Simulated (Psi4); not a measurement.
# Si4H10 (SMILES [SiH3][SiH]([SiH3])[SiH3]): PBE/6-31G(d) (spherical functions)

Aim: the vertical singlet–triplet gap of Si4H10 at PBE/6-31G* (spherical functions), from 2 runs. 

The results are computed with Psi4 1.11.

9 further runs of the same task are left out: 8 that didn't finish, 1 set aside as unsound or not needed. Runs told in other sessions of the task aren't counted.

## (1) Starting point

Si4H10: 14 atoms, total charge 0, spin state singlet. SMILES: `[SiH3][SiH]([SiH3])[SiH3]`. The shape is that of a PBE0-D4/def2-TZVP optimisation.

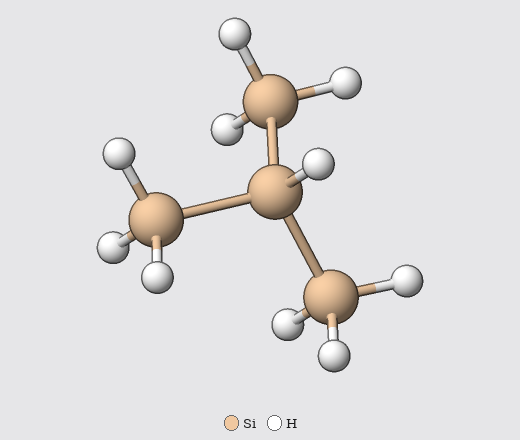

Viewed from a chosen angle; silicon light orange, hydrogen white.

## (2) Energy and forces at PBE/6-31G(d) (spherical functions)

The input, input.in:

```
memory 2200 MB

molecule {
  0 1
  Si
  Si 1 2.337303
  Si 2 2.337298 1 109.62419
  Si 2 2.337299 3 109.62261 1 120.3715
  H 1 1.487766 2 110.7972 3 179.9819
  H 1 1.487761 5 108.76795 2 -122.01748
  H 1 1.487903 6 108.62146 5 118.06051
  H 2 1.492447 3 109.31445 4 119.8178
  H 3 1.487891 2 109.17894 8 -179.98943
  H 3 1.487765 9 108.62252 2 120.92584
  H 3 1.487765 10 108.76803 9 -118.06135
  H 4 1.487763 2 110.79433 8 -60.36219
  H 4 1.487888 12 108.62368 2 119.91371
  H 4 1.487762 12 108.76732 13 118.06037
  symmetry c1
  no_reorient
  no_com
}

set globals {
  basis 6-31G*
  puream true
  e_convergence 1e-09
  d_convergence 1e-08
  scf_type pk
  dft_radial_points 99
  dft_spherical_points 590
}

result = gradient('pbe')
```

Run with:

```
$ psi4 -n 1 input.in input.out
```

input.out:

```text
[...]
  Running in c1 symmetry.
[...]
  Nuclear repulsion =  328.836277362525720
[...]
  Multiplicity = 1
[...]
  Nalpha       = 33
  Nbeta        = 33
[...]
    Number of basis functions: 92
[...]
   @RKS iter   1: -1163.10796925383420   -4.33876e-01   4.29361e-03 ADIIS/DIIS
[...]
   @RKS iter  10: -1163.26161250547693   -7.04858e-12   1.88986e-09 DIIS
[...]
    Orbital Energies [Eh]
    ---------------------
    Doubly Occupied:
       1A    -65.397703     2A    -65.397702     3A    -65.397691
       4A    -65.395715     5A     -5.050084     6A     -5.050083
       7A     -5.050048     8A     -5.047045     9A     -3.460563
      10A     -3.460563    11A     -3.460554    12A     -3.460193
      13A     -3.460193    14A     -3.460188    15A     -3.460186
      16A     -3.460183    17A     -3.460183    18A     -3.457357
      19A     -3.457357    20A     -3.457236    21A     -0.532444
      22A     -0.485400    23A     -0.485399    24A     -0.421492
      25A     -0.331480    26A     -0.321083    27A     -0.321073
      28A     -0.311762    29A     -0.311748    30A     -0.308231
      31A     -0.285191    32A     -0.253091    33A     -0.253087
[...]
  @RKS Final Energy: -1163.26161250547693
   => Energetics <=
    Nuclear Repulsion Energy =            328.8362773625257205
    One-Electron Energy =               -2266.8801627882530738
    Two-Electron Energy =                 861.4983989483438336
    DFT Exchange-Correlation Energy =     -86.7161260280935409
    Empirical Dispersion Energy =           0.0000000000000000
    VV10 Nonlocal Energy =                  0.0000000000000000
    Total Energy =                      -1163.2616125054769327
[...]
 Multipole Moments:
 ------------------------------------------------------------------------------------
     Multipole            Electronic (a.u.)      Nuclear  (a.u.)        Total (a.u.)
 ------------------------------------------------------------------------------------
 L = 1.  Multiply by 2.5417464519 to convert [e a0] to [Debye]
 Dipole X            :          0.9393450           -0.9085062            0.0308388
 Dipole Y            :          0.5384502           -0.5207552            0.0176950
 Dipole Z            :          0.3795730           -0.3670962            0.0124768
 Magnitude           :                                                    0.0376804
[...]
  -Total Gradient:
     Atom            X                  Y                   Z
    ------   -----------------  -----------------  -----------------
       1       -0.000392798599    -0.000226128398    -0.002710071419
       2        0.001892188481     0.001083211786     0.000767016508
       3       -0.000395143316    -0.002629617412     0.000696682871
       4       -0.002471696192     0.000988854771     0.000693277159
       5        0.000008710535    -0.004463218971     0.002269582923
       6       -0.003833946617     0.002289501109     0.002273220916
       7        0.003838605395     0.002183757534     0.002078086520
       8       -0.004059690448    -0.002326560785    -0.001639643295
       9        0.003833840400     0.002698989260     0.001371916962
      10        0.000023582432     0.000639924258    -0.004966966171
      11       -0.003840002840     0.002903026625     0.001381231078
      12        0.000562952958    -0.000307540659    -0.004968400050
[...]
```

Run time: 79 s. Hardware: 1 thread of AMD EPYC 7R43 (Zen 3), shared host; peak memory 1.2 GiB.

## (3) The triplet: a single-point energy at UPBE/6-31G(d) (spherical functions)

The input, calc.inp:

```
memory 2200 MB

molecule molecule1 {
  0 3
  Si    -2.99823947     0.84994212    -2.77453369
  Si    -0.82713312    -0.06296567     0.96198398
  Si     2.12405216     3.12020239     1.77840236
  Si     1.24729483    -3.94181752     0.56215573
  H     -4.89212299    -1.14882120    -3.34243419
  H     -4.32276741     3.32227081    -2.58081787
  H     -1.16339099     0.97859467    -4.90117478
  H     -2.66360677    -0.20250305     3.09788473
  H      3.95143622     3.25467530    -0.35426696
  H      3.54382230     2.58221626     4.14466072
  H      0.85534674     5.61624715     2.03238155
  H      2.65417703    -4.56841291     2.91426004
  H      3.07789143    -3.79485352    -1.56692311
  H     -0.58675996    -6.00475594     0.02844038
  units au
  symmetry c1
}

set globals {
  basis                6-31G*
  reference            uks
  puream               true
  e_convergence        1e-09
  d_convergence        1e-08
  scf_type             pk
  dft_radial_points    99
  dft_spherical_points 590
  maxiter              100
}

e, wfn = energy("pbe", return_wfn=True)
oeprop(wfn, "QUADRUPOLE", "DIPOLE", "WIBERG_LOWDIN_INDICES", title="PBE")
```

Run with:

```
$ psi4 -i calc.inp -o calc.out -n 1
```

calc.out:

```text
[...]
  Running in c1 symmetry.
[...]
  Nuclear repulsion =  328.836297863408276
[...]
  Multiplicity = 3
[...]
  Nalpha       = 34
  Nbeta        = 32
[...]
    Number of basis functions: 92
[...]
   @UKS iter   1: -1162.89118806522629   -2.17095e-01   4.25747e-03 DIIS/ADIIS
[...]
   @UKS iter  35: -1163.04725756829748    2.75122e-11   9.11681e-09 DIIS
[...]
   @S^2 Observed:                2.003688082E+00
[...]
    Orbital Energies [Eh]
    ---------------------
    Alpha Occupied:
       1A    -65.421296     2A    -65.413370     3A    -65.409301
       4A    -65.409188     5A     -5.070957     6A     -5.066773
       7A     -5.060115     8A     -5.060015     9A     -3.487004
      10A     -3.481341    11A     -3.479945    12A     -3.478244
      13A     -3.475731    14A     -3.474724    15A     -3.471856
      16A     -3.471734    17A     -3.469973    18A     -3.469883
      19A     -3.469686    20A     -3.469597    21A     -0.556306
      22A     -0.503116    23A     -0.494158    24A     -0.436675
      25A     -0.344039    26A     -0.334428    27A     -0.331449
      28A     -0.322241    29A     -0.318470    30A     -0.316056
      31A     -0.299843    32A     -0.285463    33A     -0.268428
      34A     -0.051007
[...]
  @UKS Final Energy: -1163.04725756829748
   => Energetics <=
    Nuclear Repulsion Energy =            328.8362978634082765
    One-Electron Energy =               -2265.8649899238998842
    Two-Electron Energy =                 860.6632451396855004
    DFT Exchange-Correlation Energy =     -86.6818106474911758
    Empirical Dispersion Energy =           0.0000000000000000
    VV10 Nonlocal Energy =                  0.0000000000000000
    Total Energy =                      -1163.0472575682974821
  UHF NO Occupations:
  HONO-2 :   32  A 1.9992117
  HONO-1 :   33  A 1.0000000
[...]
 Multipole Moments:
 ------------------------------------------------------------------------------------
     Multipole            Electronic (a.u.)      Nuclear  (a.u.)        Total (a.u.)
 ------------------------------------------------------------------------------------
 L = 1.  Multiply by 2.5417464519 to convert [e a0] to [Debye]
 Dipole X            :         -0.6999025            0.7225915            0.0226890
 Dipole Y            :         -0.0129746            0.0551368            0.0421622
 Dipole Z            :          0.7943694           -0.8403281           -0.0459587
 Magnitude           :                                                    0.0663675
 L = 2.  Multiply by 1.3450342976 to convert [e a0^2] to [Debye ang]
 Quadrupole XX       :       -362.3931871          316.6870714          -45.7061157
 Quadrupole XY       :         14.8534196          -13.8421614            1.0112582
[...]
```

Run time: 3.9 min. Hardware: 1 thread of AMD EPYC 7R43 (Zen 3), shared host; peak memory 1.2 GiB.

## (4) Outcome

At PBE/6-31G* (spherical functions):

| quantity | value |
| --- | --- |
| singlet: total energy | -1163.26161 Eh |
| singlet: dipole moment | 0.10 D |
| singlet: HOMO energy | -6.89 eV |
| singlet: LUMO energy | -0.74 eV |
| singlet: HOMO–LUMO gap | 6.15 eV |
| singlet: largest force on an atom | 0.258 eV/Å |
| triplet: total energy | -1163.04726 Eh |
| triplet: dipole moment | 0.17 D |
| triplet: HOMO energy (highest over α and β) | -1.39 eV |
| triplet: ⟨S²⟩ | 2.004 |
| vertical energy of the triplet above the singlet | 5.833 eV |

**Reading.** At this shape the triplet lies 5.83 eV (563 kJ/mol) above the singlet. The largest force (singlet) is 0.26 eV/Å: the shape isn't a stationary point for this species at this level.
